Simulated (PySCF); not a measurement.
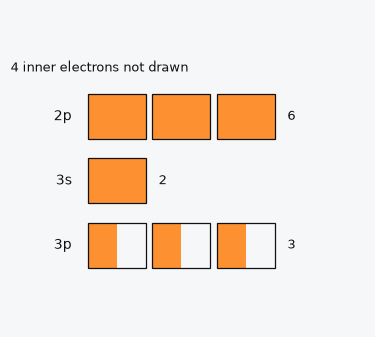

The outer shells of the nominal configuration: a box for each of the 2l + 1 orbitals, shaded by the share of the shell that is filled, with the electron count at the right.

Run report: Si⁻, atomic calculation

System: Si⁻, configuration 1s2 2s2 2p6 3s2 3p3, multiplicity 4.
Method: unrestricted LDA, aug-cc-pCVTZ-DK, spin-free X2C-1e, Gaussian nucleus (PySCF).

## Output (extracts)
```
damping factor = 0
level_shift factor = 0
DIIS = <class 'pyscf.scf.diis.CDIIS'>
diis_start_cycle = 1
diis_space = 10
diis_damp = 0
SCF conv_tol = 1e-09
SCF conv_tol_grad = None
number electrons alpha = 9  beta = 6
XC functionals = LDA,VWN
    P. A. M. Dirac.,  Math. Proc. Cambridge Philos. Soc. 26, 376 (1930)
    F. Bloch.,  Z. Phys. 57, 545 (1929)
    S. H. Vosko, L. Wilk, and M. Nusair.,  Can. J. Phys. 58, 1200 (1980)
cycle= 1 E= -288.876919067759  delta_E= -0.0184  |g|= 0.0431  |ddm|= 0.34
cycle= 2 E= -288.877025309385  delta_E= -0.000106  |g|= 0.021  |ddm|= 0.0376
cycle= 3 E= -288.877067457869  delta_E= -4.21e-05  |g|= 0.00139  |ddm|= 0.0217
cycle= 4 E= -288.877066070381  delta_E= 1.39e-06  |g|= 0.00194  |ddm|= 0.0117
cycle= 5 E= -288.877070254311  delta_E= -4.18e-06  |g|= 1.3e-05  |ddm|= 0.00638
cycle= 6 E= -288.877070254553  delta_E= -2.42e-10  |g|= 1.61e-06  |ddm|= 8.42e-05
converged SCF energy = -288.877070254553  <S^2> = 3.750576  2S+1 = 4.000288
```

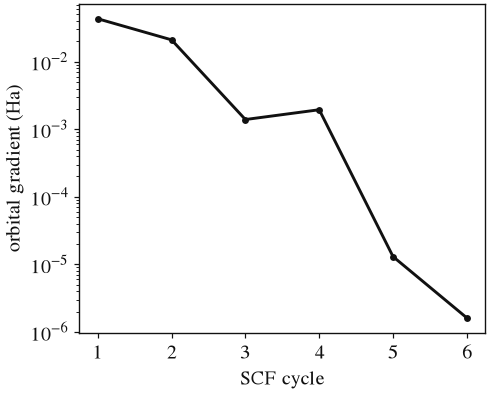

Convergence: orbital gradient against the SCF cycle. The residual falls almost steadily, with no more than small rises or pauses. It goes from 0.043 to 1.6×10⁻⁶ in 6 steps.

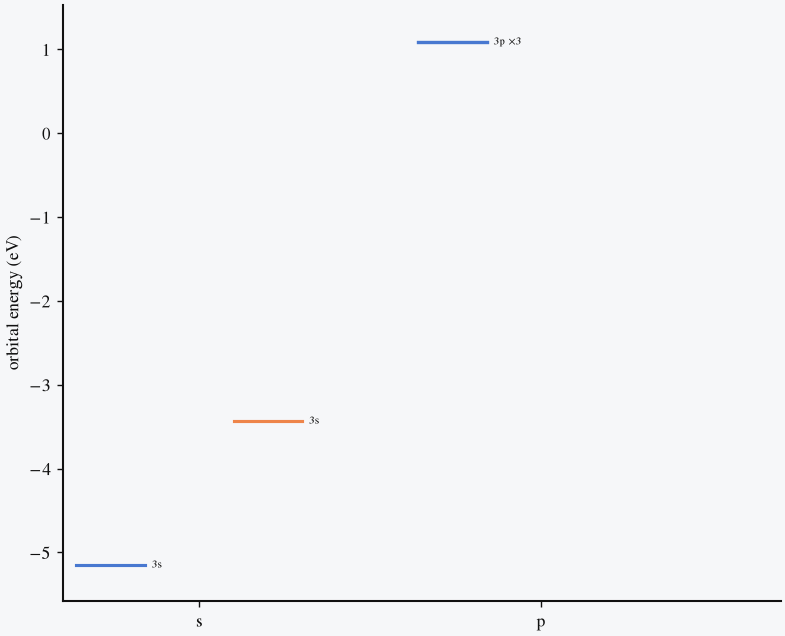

Orbital energies of the mean field, from the top down to −5.15 eV, by angular momentum, α spin at the left of each column and β at the right; ×n counts the orbitals under one label. The highest filled orbital is 3p α at 1.09 eV, the lowest empty one p β at 2.41 eV. A filled level above zero isn't a property of the atom (see the remarks).

## Input file
```python
from pyscf import gto, scf, dft, mp, cc
import basis_set_exchange as bse
mol = gto.M(atom="Si 0 0 0", charge=-1, spin=3, symmetry="D2h",
            basis=gto.basis.parse(bse.get_basis("aug-cc-pCVTZ-DK", elements=["Si"], fmt="nwchem")),
            nucmod="G")
mf = dft.UKS(mol, xc="LDA,VWN").sfx2c1e()
mf.irrep_nelec = {'Ag': (3, 3), 'B1u': (2, 1), 'B2u': (2, 1), 'B3u': (2, 1)}
mf.kernel()
```

The script is an equivalent of what the driver set up; the driver started from orbitals of its own, so the log can be shorter than this script's would be, and it computed the properties (radii, ⟨L²⟩, response) afterwards. It held the occupations shell by shell, which the script's counts by irreducible representation don't always enforce.

## Results in brief

```
      quantity                                        value
       outcome  converged; a filled orbital lies above zero
  total energy                          −288.877070 hartree
          ⟨S²⟩                                        3.751
SCF iterations                                            6
      hardware                    1 CPU thread, shared host
```

## Notes

The highest filled orbital (3p, 1.09 eV) lies above zero. That is common for anions, where the functional's self-interaction leaves the outer electrons unbound; only the finite basis holds them, so such levels depend on it.
